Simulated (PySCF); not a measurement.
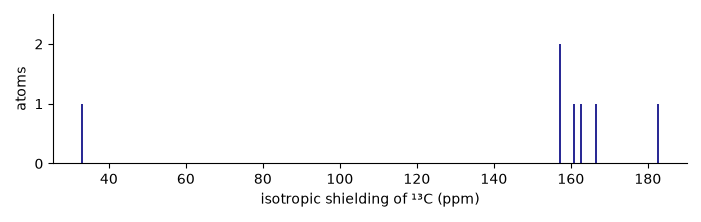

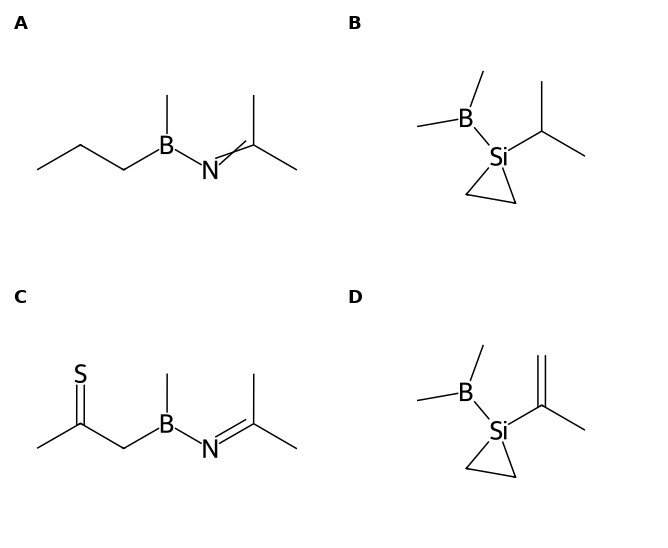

The sticks are computed shieldings of one of the molecules, for one fixed geometry (GFN2-xTB) with near-equal lines merged to their mean. Low shielding means a high chemical shift. Method: GIAO PBE0/pcSseg-1 NMR shielding, non-relativistic, gas phase (PySCF 2.14.0).

Question: Match the spectrum to a structure.

Answer: A, `CCCB(C)N=C(C)C`. Its 7 C atoms give lines at 33.0, 157.2 (2 atoms), 160.9, 162.8, 166.6, 182.6 ppm.

The geometry is semi-empirical. Around B, Si such bond lengths and angles can be off by a tenth of an ångström or more and by several degrees, and values that hang on the shape move with them.

Cost: 4 timed runs behind this (PBE0/pcSseg-1 NMR shielding; inputs of 24 to 26 atoms) needed 1.9 to 2.2 min of wall time each, on one thread of Arm Neoverse N1. The hosts were shared with other jobs.
